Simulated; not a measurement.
# H-capped GaAs nanowire along [112] (32 atoms): cost and accuracy of settings, part 3 of 3

One fixed geometry of H-capped GaAs nanowire along [112] (32 atoms) is solved on a ladder of settings. A setting counts as converged where the r.m.s. difference of forces stays under 1 % of the r.m.s. force.

Kohn-Sham DFT, PBE, PAW (set soft_2), plane waves.

The cell: 8 Ga, 8 As and 16 H. Caps of real hydrogen don't mimic the fractional bonds of a polar compound. Beside vacuum, support functions can miss their usual error bounds without a warning.

So far. Step 7 (A run with a doubtful setting): The fault in the input: a value that the key doesn't take (magnetization.spin_polarized = [1, 2]). The fix is to take out magnetization.spin_polarized. Step 8 (Other settings): Forces differ from the reference by 27 meV/Å r.m.s., 5.8 % of their size; the gap by +0.34 eV. It took 16 s and 11 cycles; the reference's time can't be set against it, since the two runs asked for unlike analyses.

## (11) Distances and neighbours

These statistics describe the geometry on which the runs were made.

Normalised to the volume that the atoms fill. g(r), total and by pair (bins of 0.2 Å):

| r (Å) | total | H-H | H-As | H-Ga | As-As | As-Ga | Ga-Ga |
| --- | --- | --- | --- | --- | --- | --- | --- |
| 1.40 | 0.48 | 0.00 | 1.92 | 0.00 | 0.00 | 0.00 | 0.00 |
| 1.60 | 3.06 | 0.00 | 5.35 | 6.89 | 0.00 | 0.00 | 0.00 |
| 1.80 | 0.00 | 0.00 | 0.00 | 0.00 | 0.00 | 0.00 | 0.00 |
| 2.00 | 0.00 | 0.00 | 0.00 | 0.00 | 0.00 | 0.00 | 0.00 |
| 2.20 | 0.00 | 0.00 | 0.00 | 0.00 | 0.00 | 0.00 | 0.00 |
| 2.40 | 1.91 | 0.34 | 0.00 | 0.00 | 0.00 | 14.60 | 0.00 |
| 2.60 | 0.49 | 0.97 | 0.00 | 0.00 | 0.00 | 1.97 | 0.00 |
| 2.80 | 0.00 | 0.00 | 0.00 | 0.00 | 0.00 | 0.00 | 0.00 |
| 3.00 | 0.00 | 0.00 | 0.00 | 0.00 | 0.00 | 0.00 | 0.00 |
| 3.20 | 1.68 | 1.24 | 2.14 | 3.33 | 0.00 | 0.00 | 0.00 |
| 3.40 | 0.56 | 0.00 | 1.70 | 0.56 | 0.00 | 0.00 | 0.00 |
| 3.60 | 0.00 | 0.00 | 0.00 | 0.00 | 0.00 | 0.00 | 0.00 |
| 3.80 | 0.52 | 2.06 | 0.00 | 0.00 | 0.00 | 0.00 | 0.00 |
| 4.00 | 2.48 | 2.62 | 0.51 | 0.00 | 13.50 | 0.00 | 13.52 |
| 4.20 | 1.39 | 0.00 | 2.89 | 2.68 | 0.00 | 0.00 | 0.00 |
| 4.40 | 0.39 | 0.21 | 0.33 | 1.00 | 0.00 | 0.00 | 0.00 |
| 4.60 | 0.67 | 0.30 | 0.00 | 0.00 | 0.00 | 4.78 | 0.00 |
| 4.80 | 0.49 | 0.28 | 0.00 | 0.09 | 0.00 | 3.17 | 0.00 |
| 5.00 | 0.06 | 0.00 | 0.17 | 0.09 | 0.00 | 0.00 | 0.00 |
| 5.20 | 0.54 | 0.00 | 1.16 | 1.02 | 0.00 | 0.00 | 0.00 |
| 5.40 | 0.71 | 0.21 | 1.25 | 1.39 | 0.00 | 0.00 | 0.00 |
| 5.60 | 0.42 | 0.79 | 0.00 | 0.00 | 1.83 | 0.00 | 1.82 |
| 5.80 | 0.11 | 0.32 | 0.00 | 0.00 | 0.25 | 0.00 | 0.25 |
| 6.00 | 0.40 | 0.00 | 0.62 | 0.96 | 0.00 | 0.00 | 0.00 |
| 6.20 | 0.58 | 0.05 | 0.39 | 0.11 | 0.00 | 3.52 | 0.00 |
| 6.40 | 0.24 | 0.51 | 0.21 | 0.26 | 0.00 | 0.00 | 0.00 |
| 6.60 | 0.85 | 0.33 | 1.64 | 1.44 | 0.00 | 0.00 | 0.00 |
| 6.80 | 0.16 | 0.45 | 0.00 | 0.09 | 0.00 | 0.00 | 0.35 |

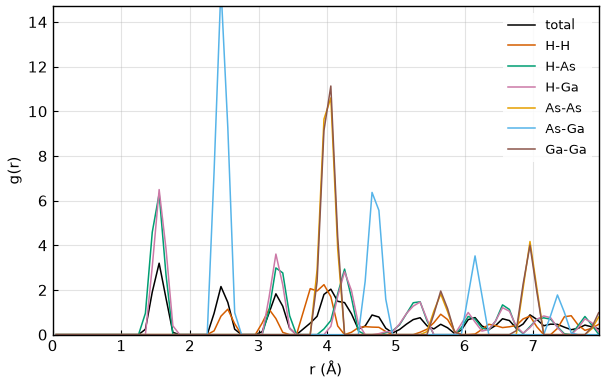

Pair distribution functions, lightly smoothed, with peaks cut at 14.

Bonds by pair of elements; cutoffs follow the first minimum of g(r), held within bounds set by covalent radii, and pairs that aren't listed don't count as bonded:

| pair A-B | cutoff (Å) | bonds | mean length (Å) | spread (Å) | shortest (Å) | B about A | A about B |
| --- | --- | --- | --- | --- | --- | --- | --- |
| H-As | 1.88 | 8 | 1.52 | 0.032 | 1.47 | 0.5 | 1 |
| H-Ga | 1.99 | 8 | 1.56 | 0.027 | 1.53 | 0.5 | 1 |
| As-Ga | 2.93 | 24 | 2.45 | 0.032 | 2.40 | 3 | 3 |

How many atoms have how many bonded neighbours:

| element | mean | 1 | 4 |
| --- | --- | --- | --- |
| As | 4 | 0 | 8 |
| Ga | 4 | 0 | 8 |
| H | 1 | 16 | 0 |

Bond angles, per cent of each kind in bins of 5°:

| angle (°) | As-Ga-As | Ga-As-Ga | As-Ga-H | Ga-As-H |
| --- | --- | --- | --- | --- |
| 105–110 | 69.2 | 76.9 | 75.0 | 70.0 |
| 110–115 | 30.8 | 23.1 | 25.0 | 30.0 |

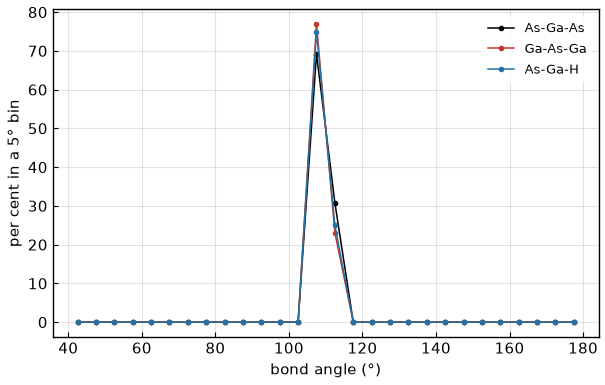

Distributions of the most common bond angles.

Bond angles (no mean is given where the spread exceeds 20°):

| angle | count | mean (°) | spread (°) |
| --- | --- | --- | --- |
| As-Ga-As | 26 | 110 | 0.8 |
| Ga-As-Ga | 26 | 110 | 0.8 |
| As-Ga-H | 20 | 109 | 1.2 |
| Ga-As-H | 20 | 109 | 1.5 |
| H-Ga-H | 2 | 111 | 0.4 |

First main peaks of g(r), for some of the pairs, lie near 1.52 Å (H-As), 1.55 Å (H-Ga), 4.01 Å (As-As), 2.46 Å (As-Ga) and 4.01 Å (Ga-Ga). Counting bonds as in the table, all As atoms have 4, all Ga atoms have 4 and all H atoms have 1 bonded neighbour. The As-Ga-As angle averages 110° with a spread of 0.8°.

A closer look about As14, which bears the longest force: 9 atoms, nearest first, numbered in the order of the input, with positions taken from that point.

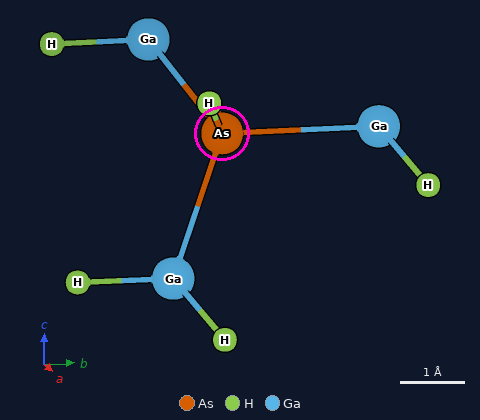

The atoms of the table, within 3.4 Å (arrows a, b, c point along x, y, z); some may hide others; the central atom is ringed.

| atom | x | y | z | distance (Å) | bonds | intrinsic-atomic-orbital charge (e) | Fx | Fy | Fz (eV/Å) |
| --- | --- | --- | --- | --- | --- | --- | --- | --- | --- |
| As14 | 0.00 | 0.00 | 0.00 | 0.00 | 4 | 0.02 | -1.42 | 1.12 | -0.09 |
| H29 | 1.21 | -0.44 | 0.70 | 1.47 | 1 | 0.05 | 0.73 | -0.16 | 0.44 |
| Ga13 | -0.04 | -0.77 | -2.29 | 2.42 | 4 | 0.02 | 1.05 | 0.12 | -0.80 |
| Ga9 | -2.04 | -0.78 | 1.17 | 2.48 | 4 | 0.04 | 0.36 | -0.39 | -0.16 |
| Ga15 | -0.04 | 2.51 | 0.02 | 2.51 | 4 | 0.03 | 1.04 | -0.66 | -0.81 |
| H27 | -0.05 | -2.30 | -2.31 | 3.26 | 1 | -0.10 | -0.20 | -0.63 | 0.11 |
| H25 | -2.00 | -2.33 | 1.16 | 3.28 | 1 | -0.08 | -0.09 | -0.19 | 0.03 |
| H28 | 1.26 | -0.20 | -3.06 | 3.32 | 1 | -0.13 | -0.33 | 0.15 | 0.15 |
| H30 | 1.26 | 3.05 | -0.71 | 3.37 | 1 | -0.10 | -0.14 | 0.13 | 0.03 |

The column of bonds counts only the pairs H-As within 1.88 Å, H-Ga within 1.99 Å, As-Ga within 2.93 Å; other neighbours, such as metal atoms beside each other in a compound, aren't counted, and periodic images can show an atom twice.

## (12) Results

```json
{"free energy per atom": "-2167.6915 eV/atom", "r.m.s. force component": "0.4629 eV/Å", "gap (highest filled to lowest empty level)": "2.439 eV", "wall time of the 6 DFT runs": "72 s"}
```

**Reading.** No finished run tests a higher cutoff or a denser k-mesh on its own, so convergence there is open. Of the numerical variants, support functions low (0.34 %) stays within 1 % of the reference; cutoff 350 eV (1.6 %) lies over 1 %. Among the changes of functional, dispersion, potentials or spin set against this reference that can be judged, functional r2SCAN (500 eV) moves the forces most, by 107 meV/Å r.m.s. (23 %). Left aside here: hamiltonian.pseudopotentials.kind = "nc" and kpoints.mp_grid.shift = [0.0, 0.0, 0.5] (27 meV/Å). At 32 atoms the run with support functions low takes roughly 4.7 times the time of plane waves (whose run also made extra analyses, so the like-for-like ratio is larger), in 10 SCF cycles against 9. Differences between support functions and plane waves include what basis error the plane-wave run still has.

The highest filled and lowest empty levels differ by 2.44 eV on the run's k-points; the mesh holds the band edges only if they fold onto it, so the gap at this level can be narrower or closed, and states at the surface or the caps may set it. Counting bonds as in the table, all As atoms have 4, all Ga atoms have 4 and all H atoms have 1 bonded neighbour.

What to keep in mind: The geometry was built by rule and isn't relaxed at this level: its force components are 0.46 eV/Å r.m.s.

Wall times in the study that this comes from, which may hold more runs than are used here (GaAsH2, 32 atoms), all on 8 threads of AMD EPYC 9R45 (Zen 5), shared host:

| run | level | k-mesh | cutoff | runs | wall time |
| --- | --- | --- | --- | --- | --- |
| SCF and DOS | PBE | 1×1×2 | 420 eV | 1 | 4.6 s |
| SCF and DOS | PBE | 1×1×2 | 1142.9 eV | 2 | 16 s each |
| SCF and DOS | PBE | 1×1×2 | 350 eV | 1 | 3 s |
| SCF | PBE, low-accuracy support functions | 1×1×2 | 420 eV | 1 | 22 s |
| SCF and DOS | r2SCAN | 1×1×2 | 500 eV | 1 | 11 s |
| SCF (ended with an error) | PBE | – | – | 1 | 0.02 s |

[Logs are printed without paths, hosts, clocks, repeated set-up lines and the standing remarks that a program may print on its own settings, such as how far it seeks lower states.]

[Hosts, paths, dates, database ids (printed as entryN), source tags and the programs' standing remarks are cut or masked in the printed files.]
